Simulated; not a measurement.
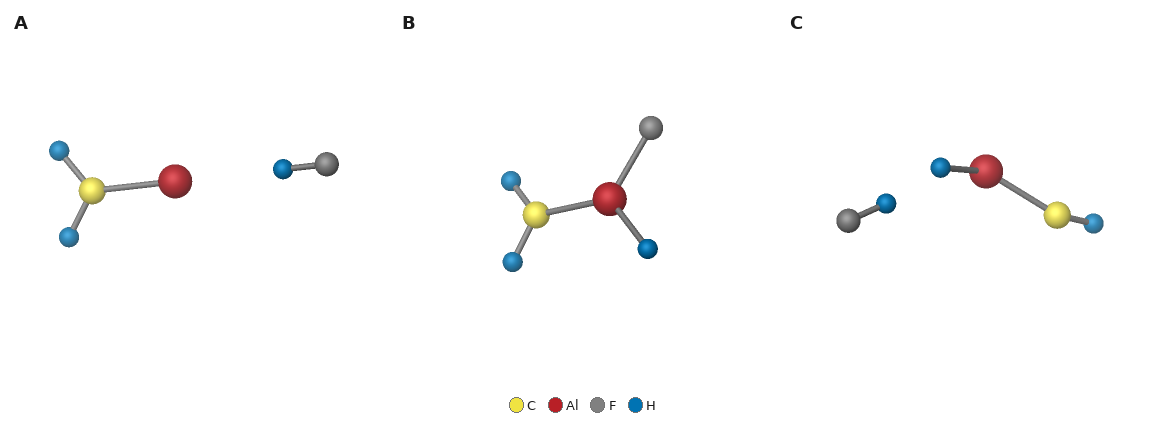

3 stationary structures of one formula. State: charge −1, singlet. Geometries: PBE0-D4/def2-TZVPD. Electronic energies: B3LYP-D4/def2-TZVPPD, without zero-point energy. No frequency run is at hand to confirm each as a minimum.

**Which is lowest in energy, and by how much?**

B is lowest (Cs); A lies 2.422 eV above it, C lies 4.454 eV above it (C1).

Cost: 3 timed runs behind this (B3LYP-D4/def2-TZVPPD; inputs of 6 atoms) took 1.6 to 1.9 s of wall time each, on 2 threads of Arm Neoverse V2. The hosts were shared with other jobs. The program was a development build.
